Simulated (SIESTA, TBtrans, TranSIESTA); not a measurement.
## Green-function transport: 3 atomic layers of Ge(001) between CoSi2(001) leads (relaxed at zero bias, lead layers held)

A study of how the conductance of 3 atomic layers of Ge(001) between CoSi2(001) leads (relaxed at zero bias, lead layers held) changes with the level of theory. The current runs along the third cell vector; the first and last atoms are layers of the leads.

Program: SIESTA 5.4.2, TranSIESTA 5.4.2 and TBtrans 5.4.2. Level of theory: PBE, numerical atomic orbitals (DZP), PseudoDojo norm-conserving files converted to PSML; other levels are named step by step, in the first sound run; inputs show where later runs differ. Results are calculated unless marked as measured.

## (1) The structure

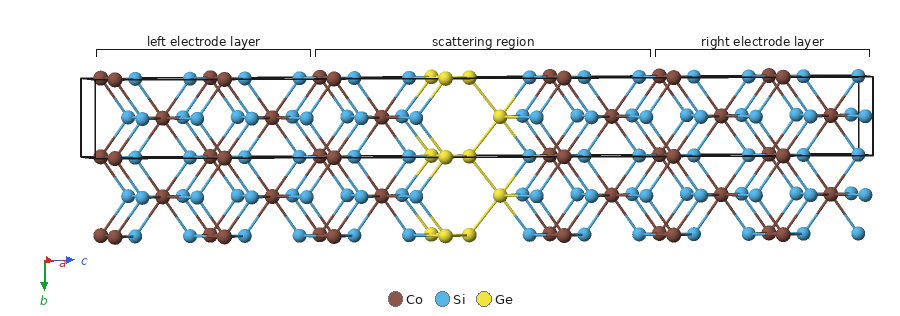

Start, viewed from the side, with the c axis across the page; cobalt brown, silicon blue, germanium yellow. 1×2×1 cells are drawn. Some periodic images of atoms are drawn too.

The cell holds 41 atoms: 12 Co, 26 Si and 3 Ge. Cell: a = 3.818 Å, b = 3.818 Å, c = 38.342 Å, α = 90.0°, β = 90.0°, γ = 90.0°. Regions: left electrode layer, 12 atoms (4 Co and 8 Si); scattering region, 17 atoms (4 Co, 10 Si and 3 Ge); right electrode layer, 12 atoms (4 Co and 8 Si). The structure's axis is c.

## (2) Relaxation with the leads held

Contact distances set the coupling to the leads, so they are relaxed before any transport step; the lead layers are held so that they stay copies of the electrode cell.

The input, RELAX.fdf:

```
SystemLabel RELAX
NumberOfAtoms 41
NumberOfSpecies 3
%block ChemicalSpeciesLabel
  1 27 Co
  2 14 Si
  3 32 Ge
%endblock ChemicalSpeciesLabel
LatticeConstant 1.0 Ang
%block LatticeVectors
  3.818377 0.000000 0.000000
  0.000000 3.818377 0.000000
  0.000000 0.000000 38.342000
%endblock LatticeVectors
AtomicCoordinatesFormat Ang
%block AtomicCoordinatesAndAtomicSpecies
  0.000000 0.000000 0.675000 1
  1.909188 0.000000 2.025000 2
  0.000000 1.909188 2.025000 2
  1.909188 1.909188 3.375000 1
  1.909188 0.000000 4.725000 2
  0.000000 1.909188 4.725000 2
  0.000000 0.000000 6.075000 1
  1.909188 0.000000 7.425000 2
  0.000000 1.909188 7.425000 2
  1.909188 1.909188 8.775000 1
  1.909188 0.000000 10.125000 2
  0.000000 1.909188 10.125000 2
  0.000000 0.000000 11.475000 1
  1.909188 0.000000 12.825000 2
  0.000000 1.909188 12.825000 2
  1.909188 1.909188 14.175000 1
  1.909188 0.000000 15.525000 2
  0.000000 1.909188 15.525000 2
  0.000000 0.000000 16.975000 3
  1.909188 0.000000 18.496000 3
  1.909188 1.909188 20.017000 3
  1.909188 0.000000 21.467000 2
  0.000000 1.909188 21.467000 2
  0.000000 0.000000 22.817000 1
  1.909188 0.000000 24.167000 2
  0.000000 1.909188 24.167000 2
  1.909188 1.909188 25.517000 1
  1.909188 0.000000 26.867000 2
  0.000000 1.909188 26.867000 2
  0.000000 0.000000 28.217000 1
  1.909188 0.000000 29.567000 2
  0.000000 1.909188 29.567000 2
  1.909188 1.909188 30.917000 1
  1.909188 0.000000 32.267000 2
  0.000000 1.909188 32.267000 2
  0.000000 0.000000 33.617000 1
  1.909188 0.000000 34.967000 2
  0.000000 1.909188 34.967000 2
  1.909188 1.909188 36.317000 1
  1.909188 0.000000 37.667000 2
  0.000000 1.909188 37.667000 2
%endblock AtomicCoordinatesAndAtomicSpecies
XC.Functional GGA
XC.Authors PBE
PAO.BasisSize DZP
PAO.EnergyShift 0.01 Ry
PAO.SplitNorm 0.15
Mesh.Cutoff 250 Ry
ElectronicTemperature 800 K
Spin non-polarized
MaxSCFIterations 70
SCF.MustConverge true
SCF.DM.Tolerance 0.001
SCF.H.Tolerance 0.01 eV
SCF.Mixer.Method Pulay
SCF.Mixer.Weight 0.05
SCF.Mixer.History 10
WriteMullikenPop 1
%block kgrid.MonkhorstPack
  5 0 0 0.0
  0 5 0 0.0
  0 0 1 0.0
%endblock kgrid.MonkhorstPack
Diag.ParallelOverK true
MD.TypeOfRun Broyden
MD.Steps 16
MD.MaxForceTol 0.08 eV/Ang
MD.MaxDispl 0.15 Ang
Geometry.Must.Converge false
WriteForces true
WriteMDXmol true
%block Geometry.Constraints
  atom [1 -- 12]
  atom [30 -- 41]
%endblock Geometry.Constraints
```

Started as:

```bash
$ OMP_NUM_THREADS=1 mpirun -n 4 siesta RELAX.fdf > relax.out
```

What it wrote:

```text
[set-up: chosen lines alone; mixer, timer, moment and ruler lines and repeats of a warning are left out throughout]
                           *  WELCOME TO SIESTA  *
reinit: Reading from file RELAX.fdf
reinit: System Label: RELAX
Semicore shell(s) with  8 electrons included in the valence for Co
Semicore shell(s) with 10 electrons included in the valence for Ge
%block PAO.Basis                 # Define Basis set
# WARNING: This information might be incomplete!
Co                    5                    # Species label, number of l-shells
 n=3   0   1                         # n, l, Nzeta
   2.290
   1.000
 n=4   0   2                         # n, l, Nzeta
   6.393      4.640
   1.000      1.000
 n=3   1   1                         # n, l, Nzeta
   2.537
   1.000
 n=4   1   1                         # n, l, Nzeta
   6.393
   1.000
 n=3   2   2                         # n, l, Nzeta
   3.921      2.439
   1.000      1.000
Si                    2                    # Species label, number of l-shells
 n=3   0   2                         # n, l, Nzeta
   5.392      3.847
   1.000      1.000
 n=3   1   2 P   1                   # n, l, Nzeta, Polarization, NzetaPol
   6.844      4.952
   1.000      1.000
Ge                    4                    # Species label, number of l-shells
 n=4   0   2                         # n, l, Nzeta
   5.264      3.748
   1.000      1.000
 n=4   1   2                         # n, l, Nzeta
   6.996      5.083
   1.000      1.000
 n=3   2   1                         # n, l, Nzeta
   2.782
   1.000
 n=4   2   1                         # n, l, Nzeta
   6.996
   1.000
%endblock PAO.Basis
siesta: System type = bulk
initatomlists: Number of atoms, orbitals, and projectors:     41   620   738
redata: Spin configuration                          = none
redata: Mesh Cutoff                                 =   250.0000 Ry
redata: Max. number of SCF Iter                     =       70
Total number of electrons:   350.000000
siesta: k-grid: Number of k-points = 13
  [ 1 -- 12 ]
  [ 30 -- 41 ]
                        Begin Broyden opt. move =      0
Attempting to read DM from file... Failed...
InitMesh: MESH = 40 x 40 x 384 = 614400
InitMesh: Mesh cutoff (required, used) =   250.000   277.214 Ry
[...]
iscf     Eharris(eV)        E_KS(eV)     FreeEng(eV)     dDmax    Ef(eV) dHmax(eV)
   scf:    1   -59463.928192   -60041.211937   -60041.596901  1.624149 -3.505334 39.805251
   scf:    2   -60222.501824   -60165.489275   -60165.772678  0.231658 -3.962605 47.970172
   scf:    3   -60097.840005   -60172.527989   -60172.772111  0.108179 -4.105306 43.119317
   scf:    4   -60258.558905   -60224.606715   -60224.837653  0.060066 -4.309397 21.691855
   scf:    5   -60254.746178   -60245.712230   -60245.919681  0.047929 -4.514834 11.644127
   scf:    6   -60249.954321   -60249.424454   -60249.639203  0.027471 -4.586614  1.821857
   scf:    7   -60249.075358   -60249.371305   -60249.586400  0.007052 -4.588691  3.589550
   scf:    8   -60249.726101   -60249.626671   -60249.842174  0.010244 -4.591760  1.370932
   scf:    9   -60250.225137   -60249.952064   -60250.168852  0.030929 -4.590891  1.150360
   scf:   10   -60250.414328   -60250.193816   -60250.414102  0.032944 -4.588989  0.584128
   scf:   11   -60250.337048   -60250.268095   -60250.489857  0.014040 -4.588357  0.421626
   scf:   12   -60250.413475   -60250.348908   -60250.573697  0.025441 -4.587370  0.306797
[... 154 or more further cycles, with the geometry moves between them ...]
   scf:    1   -60231.801152   -60245.043917   -60245.260792  0.028590 -4.586525 18.740152
   scf:    2   733746.857199   203929.082755   203928.812297  6.667750 -4.222573**********
   scf:    3   -60797.035485   -60250.618821   -60250.858193  6.666738 -4.586440  5.837711
   scf:    4   -60251.158950   -60251.329729   -60251.566384  0.012805 -4.584856  3.850879
   scf:    5   -60251.415120   -60251.439977   -60251.672287  0.004632 -4.587571  3.115523
   scf:    6   -60251.670592   -60251.628426   -60251.864352  0.004334 -4.585236  0.643405
   scf:    7   -60251.638888   -60251.635897   -60251.872138  0.001081 -4.584893  0.264090
   scf:    8   -60251.638474   -60251.637798   -60251.873888  0.000529 -4.584536  0.066999
   scf:    9   -60251.637789   -60251.637980   -60251.873975  0.000374 -4.584432  0.121510
   scf:   10   -60251.637797   -60251.638113   -60251.874227  0.000319 -4.584274  0.038503
   scf:   11   -60251.638245   -60251.638185   -60251.874257  0.000080 -4.584301  0.017748
   scf:   12   -60251.638244   -60251.638221   -60251.874271  0.000164 -4.584370  0.007957
SCF Convergence by DM+H criterion
max |DM_out - DM_in|         :     0.0001644006
max |H_out - H_in|      (eV) :     0.0079568213
SCF cycle converged after 12 iterations
[...]
siesta: E_KS(eV) =           -60251.6382
[...]
Max    0.057946    constrained
[...]
outcoor: Relaxed atomic coordinates (Ang):
[...]
siesta: Final energy (eV):
siesta:  Band Struct. =   -9747.984127
siesta:       Kinetic =   28803.829069
siesta:       Hartree =   22609.184702
siesta:         Edftu =       0.000000
siesta:       Eso     =       0.000000
siesta:    Ext. field =       0.000000
siesta:         Exch. =  -11412.949669
siesta:         Corr. =    -666.063244
siesta:     Bulk bias =       0.000000
siesta:   Exch.-corr. =  -12079.012914
siesta:  Ion-electron =  -74504.286554
siesta:       Ion-ion =  -25081.352523
siesta:       Ekinion =       0.000000
siesta: D3 dispersion =       0.000000
siesta:         Total =  -60251.638221
siesta:         Fermi =      -4.584370
[...]
WARNING: BASIS_ENTHALPY and BASIS_HARRIS_ENTHALPY files are deprecated. They will be removed in future releases.
[...]
Job completed
Job completed
```

Run time: 23 min. Hardware: 4 MPI ranks of Arm Neoverse V1, shared host; peak memory 1.7 GiB.

Step by step:

```tsv
step	energy less that of the first step (eV)
1	0.0000
2	-0.5167
3	-0.8519
5	-1.0302
6	-1.1254
7	-1.1199
8	-1.1436
10	-1.2622
11	-1.2697
12	-1.2723
```

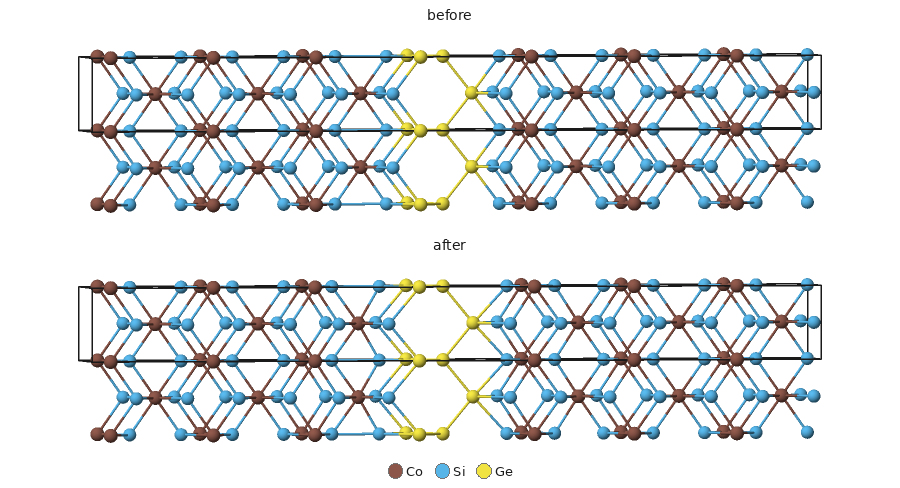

The structure before and after the relaxation, drawn at the same scale.

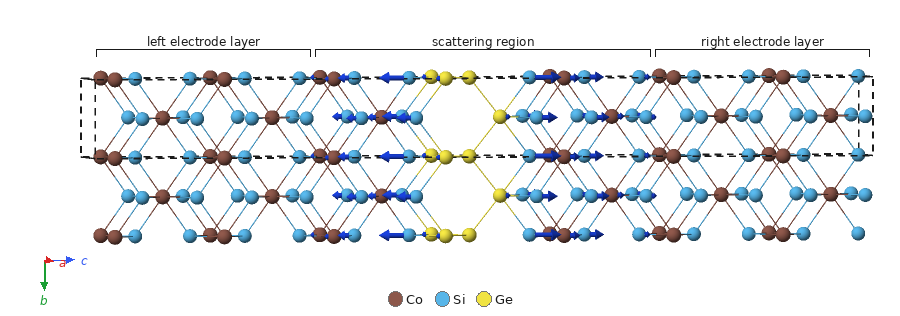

Displacements in the relaxation, exaggerated; the longest in the cell stands for 0.39 Å. 1×2×1 cells are drawn. Some periodic images of atoms are drawn too.

The atoms that moved most (Å):

```tsv
atom	dx	dy	dz	length
Si22	0.000	0.000	0.394	0.394
Si17	0.000	0.000	-0.372	0.372
Si23	0.000	0.000	0.234	0.234
Si18	0.000	0.000	-0.220	0.220
Si25	0.000	0.000	0.211	0.211
Si26	0.000	0.000	0.186	0.186
Si14	0.000	0.000	-0.169	0.169
Co24	0.000	0.000	0.153	0.153
```

Numbers from this step:

```
free energy                            : -60251.8743 eV
Fermi energy                           : -4.584 eV
orbitals                               : 620
largest force component on a free atom : 0.05795 eV/Å
geometry steps                         : 13
```

The path lists 10 of the run's 13 geometries, picked evenly, with step numbers rebuilt afterwards that can be off by one. From the first geometry to the last the energy changes by -1.27 eV.

## (3) One principal layer of the lead

This step: PBE, numerical atomic orbitals (DZP), PseudoDojo norm-conserving files converted to PSML; periodic bulk run (SIESTA 5.4.2).

System of this step: principal layer of the lead. The structure is cubic, space group Fm-3m (No. 225). Conventional cell: a = 5.400 Å, b = 5.400 Å, c = 5.400 Å, α = 90.00°, β = 90.00°, γ = 90.00°. Co has 8 Si at 2.34 Å nearest. Nearest to Si lie 4 Co at 2.34 Å. Farther neighbours are not listed.

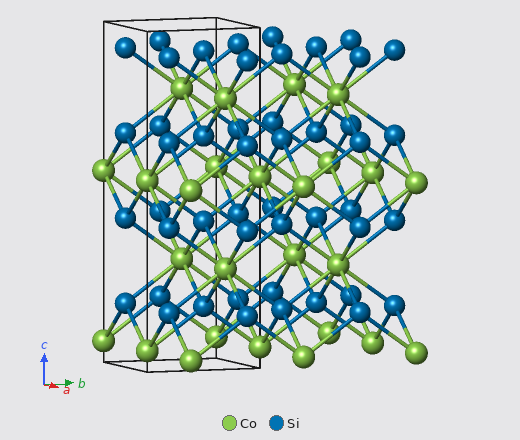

The cell of this step (cobalt green, silicon blue). 2×2×1 cells are drawn. Some periodic images of atoms are drawn too.

The half-infinite leads enter through self-energies, which come from the Hamiltonian of one bulk principal layer. This run also gives the lead's Fermi level, to which the junction is matched.

The input, ELEC.fdf:

```
SystemLabel ELEC
NumberOfAtoms 12
NumberOfSpecies 3
%block ChemicalSpeciesLabel
  1 27 Co
  2 14 Si
  3 32 Ge
%endblock ChemicalSpeciesLabel
LatticeConstant 1.0 Ang
%block LatticeVectors
  3.818377 0.000000 0.000000
  0.000000 3.818377 0.000000
  0.000000 0.000000 10.800000
%endblock LatticeVectors
AtomicCoordinatesFormat Ang
%block AtomicCoordinatesAndAtomicSpecies
  0.000000 0.000000 0.675000 1
  1.909188 0.000000 2.025000 2
  0.000000 1.909188 2.025000 2
  1.909188 1.909188 3.375000 1
  1.909188 0.000000 4.725000 2
  0.000000 1.909188 4.725000 2
  0.000000 0.000000 6.075000 1
  1.909188 0.000000 7.425000 2
  0.000000 1.909188 7.425000 2
  1.909188 1.909188 8.775000 1
  1.909188 0.000000 10.125000 2
  0.000000 1.909188 10.125000 2
%endblock AtomicCoordinatesAndAtomicSpecies
XC.Functional GGA
XC.Authors PBE
PAO.BasisSize DZP
PAO.EnergyShift 0.01 Ry
PAO.SplitNorm 0.15
Mesh.Cutoff 300 Ry
ElectronicTemperature 300 K
Spin non-polarized
MaxSCFIterations 200
SCF.MustConverge true
SCF.DM.Tolerance 0.0001
SCF.H.Tolerance 0.001 eV
SCF.Mixer.Method Pulay
SCF.Mixer.Weight 0.05
SCF.Mixer.History 10
WriteMullikenPop 1
%block kgrid.MonkhorstPack
  8 0 0 0.0
  0 8 0 0.0
  0 0 10 0.0
%endblock kgrid.MonkhorstPack
Diag.ParallelOverK true
TS.HS.Save true
TS.DE.Save true
```

Started as:

```bash
$ OMP_NUM_THREADS=1 mpirun -n 4 siesta ELEC.fdf > dzp.lead.out
```

What it wrote:

```text
[set-up: chosen lines alone; mixer, timer, moment and ruler lines and repeats of a warning are left out throughout]
                           *  WELCOME TO SIESTA  *
reinit: Reading from file ELEC.fdf
reinit: System Label: ELEC
Semicore shell(s) with  8 electrons included in the valence for Co
Semicore shell(s) with 10 electrons included in the valence for Ge
%block PAO.Basis                 # Define Basis set
# WARNING: This information might be incomplete!
Co                    5                    # Species label, number of l-shells
 n=3   0   1                         # n, l, Nzeta
   2.290
   1.000
 n=4   0   2                         # n, l, Nzeta
   6.393      4.640
   1.000      1.000
 n=3   1   1                         # n, l, Nzeta
   2.537
   1.000
 n=4   1   1                         # n, l, Nzeta
   6.393
   1.000
 n=3   2   2                         # n, l, Nzeta
   3.921      2.439
   1.000      1.000
Si                    2                    # Species label, number of l-shells
 n=3   0   2                         # n, l, Nzeta
   5.392      3.847
   1.000      1.000
 n=3   1   2 P   1                   # n, l, Nzeta, Polarization, NzetaPol
   6.844      4.952
   1.000      1.000
Ge                    4                    # Species label, number of l-shells
 n=4   0   2                         # n, l, Nzeta
   5.264      3.748
   1.000      1.000
 n=4   1   2                         # n, l, Nzeta
   6.996      5.083
   1.000      1.000
 n=3   2   1                         # n, l, Nzeta
   2.782
   1.000
 n=4   2   1                         # n, l, Nzeta
   6.996
   1.000
%endblock PAO.Basis
siesta: System type = bulk
initatomlists: Number of atoms, orbitals, and projectors:     12   180   216
redata: Spin configuration                          = none
redata: Mesh Cutoff                                 =   300.0000 Ry
redata: Max. number of SCF Iter                     =      200
Total number of electrons:   100.000000
siesta: k-grid: Number of k-points = 360
Attempting to read DM from file... Failed...
InitMesh: MESH = 40 x 40 x 120 = 192000
InitMesh: Mesh cutoff (required, used) =   300.000   303.294 Ry
[...]
iscf     Eharris(eV)        E_KS(eV)     FreeEng(eV)     dDmax    Ef(eV) dHmax(eV)
   scf:    1   -17336.804356   -17513.898288   -17513.916211  1.617248 -3.523756 27.320898
   scf:    2   -17588.648639   -17556.135312   -17556.146834  0.121658 -4.101057 16.352059
   scf:    3   -17581.732503   -17578.272632   -17578.281596  0.139563 -4.805330  1.008269
   scf:    4   -17577.541704   -17578.135657   -17578.142839  0.069193 -4.886123  1.768895
   scf:    5   -17578.685868   -17578.592527   -17578.602638  0.065020 -4.789365  0.022102
   scf:    6   -17578.592077   -17578.592330   -17578.602472  0.000176 -4.788233  0.047811
   scf:    7   -17578.592452   -17578.592639   -17578.602754  0.002239 -4.790715  0.028105
   scf:    8   -17578.591873   -17578.592463   -17578.602660  0.000478 -4.787688  0.042551
mix: Pulay -- inversion failed, > SVD [rank/size] 4 / 7
   scf:    9   -17578.592739   -17578.592683   -17578.602829  0.000303 -4.789594  0.002075
   scf:   10   -17578.592682   -17578.592683   -17578.602830  0.000012 -4.789561  0.001275
   scf:   11   -17578.592683   -17578.592683   -17578.602830  0.000005 -4.789559  0.001184
   scf:   12   -17578.592685   -17578.592684   -17578.602829  0.000011 -4.789621  0.002478
   scf:   13   -17578.592679   -17578.592681   -17578.602830  0.000047 -4.789510  0.000225
SCF Convergence by DM+H criterion
max |DM_out - DM_in|         :     0.0000471355
max |H_out - H_in|      (eV) :     0.0002252074
SCF cycle converged after 13 iterations
[...]
siesta: E_KS(eV) =           -17578.5927
[...]
Max    0.000006    constrained
[...]
siesta: Final energy (eV):
siesta:  Band Struct. =   -2894.542474
siesta:       Kinetic =    7741.752893
siesta:       Hartree =    6488.303099
siesta:         Edftu =       0.000000
siesta:       Eso     =       0.000000
siesta:    Ext. field =       0.000000
siesta:         Exch. =   -3214.535446
siesta:         Corr. =    -186.558356
siesta:     Bulk bias =       0.000000
siesta:   Exch.-corr. =   -3401.093802
siesta:  Ion-electron =  -20954.145158
siesta:       Ion-ion =   -7453.409713
siesta:       Ekinion =       0.000000
siesta: D3 dispersion =       0.000000
siesta:         Total =  -17578.592681
siesta:         Fermi =      -4.789510
[...]
WARNING: BASIS_ENTHALPY and BASIS_HARRIS_ENTHALPY files are deprecated. They will be removed in future releases.
[...]
Mulliken Atomic Populations:
Atom #   charge [q] valence [e]  Species
     1     0.385471   16.614529  Co
     2    -0.192736    4.192736  Si
     3    -0.192736    4.192736  Si
     4     0.385471   16.614529  Co
     5    -0.192736    4.192736  Si
     6    -0.192736    4.192736  Si
     7     0.385471   16.614529  Co
     8    -0.192736    4.192736  Si
     9    -0.192736    4.192736  Si
    10     0.385471   16.614529  Co
    11    -0.192736    4.192736  Si
    12    -0.192735    4.192735  Si
--------------------
 Total    -0.000000
[...]
Job completed
Job completed
```

It took 57 s on 4 MPI ranks; peak memory 0.94 GiB.

Numbers from this step:

- free energy: -17578.6028 eV
- Fermi energy: -4.790 eV
- orbitals: 180
- largest coupling past the next principal layer: 0 eV

SIESTA lists orbital radii in bohr. The longest on the lead's atoms, 6.84 bohr, is 3.62 Å, so two such orbitals overlap up to 7.24 Å; the nearest atoms of layers two apart are 12.30 Å apart. The projectors of the pseudopotentials let the Hamiltonian reach a little farther than the overlap.

The open system couples each principal layer to its neighbours alone. The stored Hamiltonian has no element past the next layer.

(Continued in part 2 of 3.)

[Logs are printed without paths, hosts, clocks, repeated set-up lines and the standing remarks that a program may print on its own settings, such as how far it seeks lower states.]

[Hosts, paths, dates, database ids (printed as entryN), source tags and the programs' standing remarks are cut or masked in the printed files.]

[The hand estimate by Mott's formula is printed only where it lies within 25 % of the full integral.]
